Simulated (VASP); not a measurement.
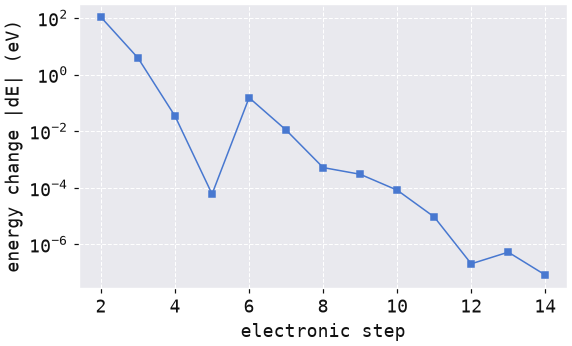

The plot shows the electronic steps of a calculation: energy change |dE|.

HgTe (2 atoms in the cell), run with VASP.

INCAR
```
ENCUT = 520.000000
SIGMA = 0.020000
EDIFF = 1.00e-07
GGA = PE
PREC = Accurate
IBRION = -1
ISIF = 2
ISMEAR = -1
NBANDS = 16
NELM = 120
NSW = 0
LASPH = .TRUE.
LCHARG = .FALSE.
LWAVE = .FALSE.
LREAL = .FALSE.
LDAU = .TRUE.
LDAUTYPE = 2
LDAUL = 2 -1
LDAUU = 5.0 0
LDAUJ = 0 0
LMAXMIX = 4
```

KPOINTS
```
KPOINTS created by Atomic Simulation Environment
0
Monkhorst-Pack
6 6 6
0 0 0
```

POSCAR
```
Hg Te
 1.0000000000000000
     0.0000000000000000    3.1904831496999999    3.1904831496999999
     3.1904831496999999    0.0000000000000000    3.1904831496999999
     3.1904831496999999    3.1904831496999999    0.0000000000000000
 Hg  Te
   1   1
Cartesian
  0.0000000000000000  0.0000000000000000  0.0000000000000000
  1.5952415748500004  1.5952415748500004  1.5952415748500004
```

### Did the calculation converge?

Converged, in 14 steps. The energy change falls unevenly and jumps up by a factor of two or more twice on the way down, most sharply at step 6 (by about 3 orders of magnitude). The jump at step 6 comes where the charge density, held fixed for the first 5 steps, starts to be updated.

### Read the energy change at the first and at the last step drawn.

It starts near 100 and ends near 8 × 10⁻⁸ eV.

The VASP run behind this (2 atoms in its input) took 30 s (wall time) on one MPI rank of Intel Xeon Platinum 8488C. Launch command: `mpirun -np 1 vasp_std`. The host was shared, so the time is rough.
